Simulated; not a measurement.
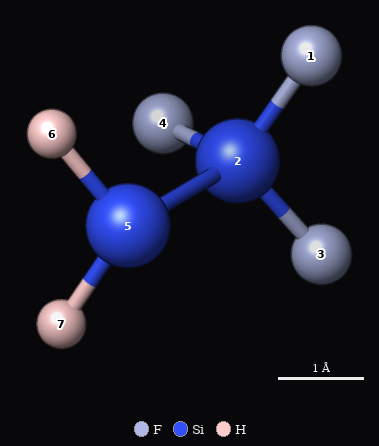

*The input geometry (ball-and-stick view, seen at a tilt; atoms are numbered from 1 in the order of the input).*

Bond lengths as drawn: F–Si 1.58 Å, H–Si 1.48 Å and Si–Si 2.33 Å.

Geometry relaxation of Si₂H₂F₃

System: Si₂H₂F₃, multiplicity 2.
Method: r2SCAN/def2-SVP, UKS.

Figures and captions count atoms from 1; the log counts them from 0 in places.

Output:
```
The last accepted step is kept in runs//last_step.txt (removed where the run ends without a failure and the disk answers)
Functional definition: r2SCAN
  name "r2SCAN"
  parameter k0 = 0.174
  parameter k1 = 0.065
  parameter a1 = 4.9479
  exchange = r2scan_x(k0 = k0, k1 = k1, a1 = a1)
  correlation = r2scan_c
952 factors; their error is unknown
mean field evaluation 1: about -23922.2017 eV, gradient 3.4e1 eV
mean field evaluation 2: about -23915.7094 eV, gradient 5.8e1 eV
mean field evaluation 4: about -23925.8343 eV, gradient 1.1e0 eV
mean field evaluation 8: about -23925.7594 eV, gradient 2.8e-2 eV
mean field evaluation 16: about -23925.7594 eV, gradient 5.6e-5 eV
mean field -23925.75941906 eV, -879.2554411882 hartree, gradient 5.6e-5 eV, S^2 0.755219; 0 other end points of the search recorded, 0 dependent functions left out
the calculation of the forces begins
reference -23925.75942880 eV, -879.2554415462 hartree; 29, 28 occupied and 59, 60 virtual orbitals, 952 factors
relax step   1: F+E_penalty+E_count = -23925.75941906 eV  Δ(F+E_penalty+E_count) = +0.000e0 eV  max|allowed force component| = 1.090e0 eV/Å  Δτ_max = 0.0000 Å  (30 SCF iters, accepted)
these checks for a lower state are left out or cut short: starts, cluster_reference, orbital_swaps, neighbouring_geometries, increment
952 factors; their error is unknown
mean field -23925.81240571 eV, -879.2573884117 hartree, gradient 1.2e-5 eV, S^2 0.755808; 0 other end points of the search recorded, 0 dependent functions left out
the calculation of the forces begins
reference -23925.81241549 eV, -879.2573887713 hartree; 29, 28 occupied and 59, 60 virtual orbitals, 952 factors
relax step   2: F+E_penalty+E_count = -23925.81240571 eV  Δ(F+E_penalty+E_count) = -5.299e-2 eV  max|allowed force component| = 6.359e-1 eV/Å  Δτ_max = 0.0665 Å  (33 SCF iters, accepted)
these checks for a lower state are left out or cut short: starts, cluster_reference, orbital_swaps, neighbouring_geometries, increment
952 factors; their error is unknown
mean field -23925.83183020 eV, -879.2581022487 hartree, gradient 1.3e-5 eV, S^2 0.755932; 0 other end points of the search recorded, 0 dependent functions left out
the calculation of the forces begins
reference -23925.83183999 eV, -879.2581026085 hartree; 29, 28 occupied and 59, 60 virtual orbitals, 952 factors
relax step   3: F+E_penalty+E_count = -23925.83183020 eV  Δ(F+E_penalty+E_count) = -1.942e-2 eV  max|allowed force component| = 1.400e-1 eV/Å  Δτ_max = 0.0933 Å  (32 SCF iters, accepted)
these checks for a lower state are left out or cut short: starts, cluster_reference, orbital_swaps, neighbouring_geometries, increment
952 factors; their error is unknown
mean field evaluation 32: about -23925.9150 eV, gradient 2.6e-3 eV
mean field -23925.83381026 eV, -879.2581750144 hartree, gradient 1.8e-5 eV, S^2 0.756009; 0 other end points of the search recorded, 0 dependent functions left out
the calculation of the forces begins
reference -23925.83382005 eV, -879.2581753741 hartree; 29, 28 occupied and 59, 60 virtual orbitals, 952 factors
relax step   4: F+E_penalty+E_count = -23925.83381026 eV  Δ(F+E_penalty+E_count) = -1.980e-3 eV  max|allowed force component| = 7.006e-2 eV/Å  Δτ_max = 0.0128 Å  (34 SCF iters, accepted)
these checks for a lower state are left out or cut short: starts, cluster_reference, orbital_swaps, neighbouring_geometries, increment
952 factors; their error is unknown
mean field -23925.83434724 eV, -879.2581947481 hartree, gradient 1.8e-5 eV, S^2 0.755969; 0 other end points of the search recorded, 0 dependent functions left out
the calculation of the forces begins
reference -23925.83435702 eV, -879.2581951076 hartree; 29, 28 occupied and 59, 60 virtual orbitals, 952 factors
relax step   5: F+E_penalty+E_count = -23925.83434724 eV  Δ(F+E_penalty+E_count) = -5.370e-4 eV  max|allowed force component| = 3.570e-3 eV/Å  Δτ_max = 0.0061 Å  (35 SCF iters, accepted)
952 factors; their error is unknown
mean field evaluation 64: about -23925.8343 eV, gradient 1.9e-5 eV
```

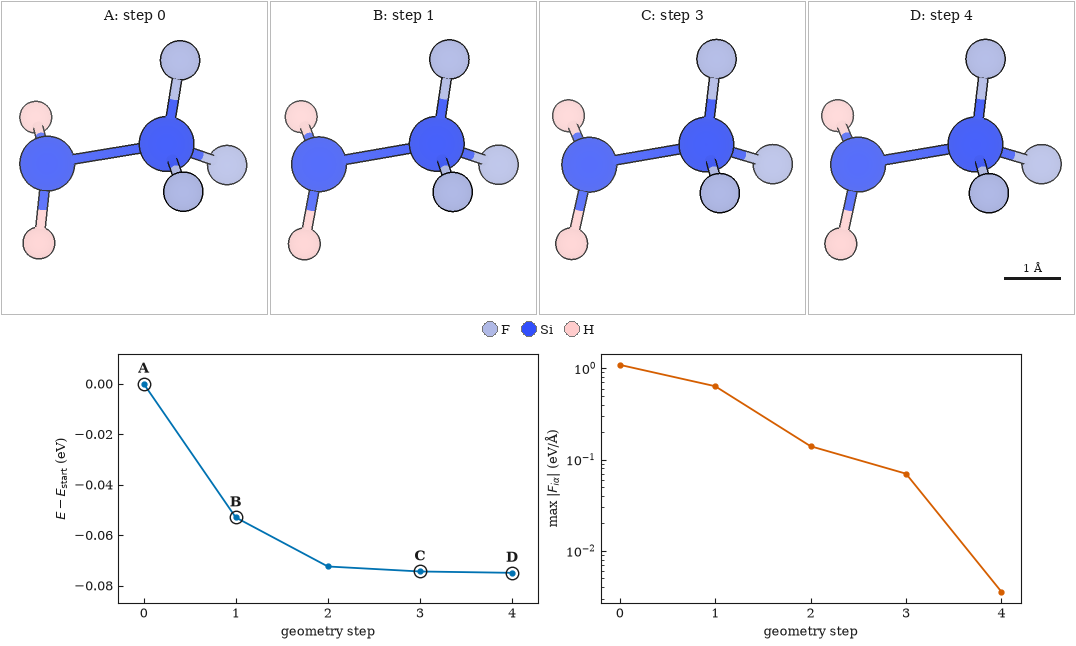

*Frames of the relaxation (ball-and-stick view, seen at a tilt) above the curves, on which the letters mark them (the first geometry is step 0 here and step 1 in the log).*

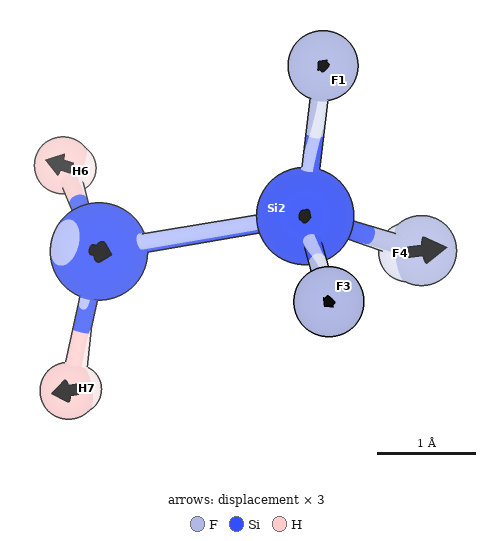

*Start (faint) and end (solid) with the displacements as black arrows, magnified 3 times (ball-and-stick view, seen at a tilt). The two geometries are laid on each other by the best rigid fit.*

The largest move after the best rigid fit is that of F4, 0.14 Å. By element the largest moves are F 0.14 Å, H 0.10 Å, Si 0.09 Å. Among the contacts that change: F1–Si2 1.582 → 1.609 Å, Si2–Si5 2.328 → 2.305 Å, Si5–H6 1.484 → 1.490 Å. Among the angles that change: Si2–Si5–H6 108.7° → 114.1°, F4–Si2–Si5 111.9° → 115.1°, H6–Si5–H7 110.2° → 112.8°. After 4 geometry steps the energy has fallen by 0.075 eV. Largest force component: 1.1 eV/Å at the start, 0.0036 eV/Å at the end. (Atoms are counted from 1 in the order of the input.)

```
mean field -23925.83434724 eV, -879.2581947481 hartree, gradient 1.8e-5 eV, S^2 0.755969; 1 other end points of the search recorded, 0 dependent functions left out
the calculation of the forces begins
reference -23925.83435702 eV, -879.2581951076 hartree; 29, 28 occupied and 59, 60 virtual orbitals, 952 factors
Total energy: -23925.83435702 eV, -879.2581951076 hartree
Atom 0 at     1.314121    -1.026642     1.523351 Å, force     0.002236     0.000815     0.000081 eV/Å
Atom 1 at     0.563035    -1.002042     0.101163 Å, force    -0.001290    -0.002215     0.003570 eV/Å
Atom 2 at    -0.515040    -2.195809     0.095955 Å, force    -0.000580    -0.000979    -0.002107 eV/Å
Atom 3 at     1.668097    -1.377280    -1.007571 Å, force     0.000831    -0.000793    -0.000440 eV/Å
Atom 4 at    -0.488389     1.025045    -0.211839 Å, force    -0.000551     0.001053    -0.000210 eV/Å
Atom 5 at     0.411684     2.204403    -0.072674 Å, force     0.002033     0.002557     0.001394 eV/Å
Atom 6 at    -1.335706     1.087525    -1.435986 Å, force    -0.002680    -0.000438    -0.002288 eV/Å
Dipole moment:    -0.184835     0.382965    -0.076829 e Å
```

Trajectory as extended XYZ (Å, eV, eV/Å), 5 frames, from step=1 to step=5:
```
7
Properties=species:S:1:pos:R:3:forces:R:3 step=1 energy=-23925.75942
F     1.3105   -1.0605    1.5048    0.5483   0.0002   0.9535
Si    0.5344   -0.9905    0.1285   -0.6873   1.0900  -0.0189
F    -0.4793   -2.2045    0.1079   -0.7301  -0.8150  -0.0463
F     1.5956   -1.2559   -1.0139    0.7636  -0.1847  -0.8271
Si   -0.5507    1.0504   -0.1526    0.2654  -0.3881  -0.0227
H     0.4606    2.1358   -0.1228    0.0425   0.2271   0.0762
H    -1.2533    1.0404   -1.4595   -0.2025   0.0705  -0.1148
7
Properties=species:S:1:pos:R:3:forces:R:3 step=2 energy=-23925.81241
F     1.3176   -1.0681    1.5225    0.2608   0.0282   0.4936
Si    0.5451   -1.0092    0.1301   -0.3140   0.6359  -0.1228
F    -0.4881   -2.2222    0.1132   -0.3958  -0.3905  -0.0200
F     1.6197   -1.2961   -1.0119    0.4410  -0.1729  -0.4232
Si   -0.5065    1.0315   -0.1939    0.0361   0.0126  -0.0565
H     0.4321    2.1938   -0.1075   -0.0415  -0.0742   0.0431
H    -1.3022    1.0855   -1.4601    0.0134  -0.0392   0.0859
7
Properties=species:S:1:pos:R:3:forces:R:3 step=3 energy=-23925.83183
F     1.3074   -1.0292    1.5249    0.0644   0.0007   0.0185
Si    0.5660   -1.0040    0.0990   -0.0138   0.0598  -0.0322
F    -0.5147   -2.1938    0.1028   -0.0140  -0.0491  -0.0428
F     1.6711   -1.3740   -1.0139   -0.0468  -0.0072   0.0660
Si   -0.4900    1.0236   -0.2085    0.0202   0.1225  -0.1262
H     0.4191    2.2088   -0.0695   -0.1098  -0.1303  -0.0233
H    -1.3411    1.0838   -1.4424    0.0997   0.0037   0.1400
7
Properties=species:S:1:pos:R:3:forces:R:3 step=4 energy=-23925.83381
F     1.3121   -1.0274    1.5231    0.0096   0.0148   0.0016
Si    0.5634   -1.0009    0.0997    0.0394  -0.0441  -0.0144
F    -0.5144   -2.1948    0.0977   -0.0105   0.0019  -0.0141
F     1.6701   -1.3802   -1.0077   -0.0281   0.0117   0.0265
Si   -0.4847    1.0251   -0.2167   -0.0185  -0.0489   0.0638
H     0.4075    2.2040   -0.0717    0.0532   0.0638   0.0068
H    -1.3363    1.0894   -1.4321   -0.0452   0.0009  -0.0701
7
Properties=species:S:1:pos:R:3:forces:R:3 step=5 energy=-23925.83435
F     1.3141   -1.0266    1.5234    0.0022   0.0008   0.0001
Si    0.5630   -1.0020    0.1012   -0.0013  -0.0022   0.0036
F    -0.5150   -2.1958    0.0960   -0.0006  -0.0010  -0.0021
F     1.6681   -1.3773   -1.0076    0.0008  -0.0008  -0.0004
Si   -0.4884    1.0250   -0.2118   -0.0006   0.0011  -0.0002
H     0.4117    2.2044   -0.0727    0.0020   0.0026   0.0014
H    -1.3357    1.0875   -1.4360   -0.0027  -0.0004  -0.0023
```

The run was set up as follows.

Input:
```yaml
crystal:
  periodic: [false, false, false]
  atoms:
    - symbol: F
      position_ang: [1.310500, -1.060500, 1.504800]
    - symbol: Si
      position_ang: [0.534400, -0.990500, 0.128500]
    - symbol: F
      position_ang: [-0.479300, -2.204500, 0.107900]
    - symbol: F
      position_ang: [1.595600, -1.255900, -1.013900]
    - symbol: Si
      position_ang: [-0.550700, 1.050400, -0.152600]
    - symbol: H
      position_ang: [0.460600, 2.135800, -0.122800]
    - symbol: H
      position_ang: [-1.253300, 1.040400, -1.459500]
basis:
  gaussian:
    orbitals: def2-SVP
magnetization:
  spin_polarized: true
  initial_magnetization: 1
hamiltonian:
  xc: {name: r2SCAN}
relax: {}
```

Run as:
```bash
dft run run.yaml --threads 1 --pin off --max-ram 3480MiB --events-out events.jsonl --progress --plain --runs-dir runs
```

Key numbers:

```json
{"quantity": "outcome", "value": "converged"}
{"quantity": "total energy", "value": "−879.258195 hartree"}
{"quantity": "basis functions", "value": "88"}
{"quantity": "largest force", "value": "0.004 eV/Å"}
{"quantity": "⟨S²⟩", "value": "0.756"}
{"quantity": "SCF solution under orbital rotations", "value": "stable"}
{"quantity": "dipole moment", "value": "2.08 D"}
{"quantity": "hardware", "value": "1 thread of Arm Neoverse V2, 24 GiB of memory available, shared host"}
{"quantity": "wall time", "value": "46 s"}
{"quantity": "peak memory", "value": "0.19 GiB"}
```
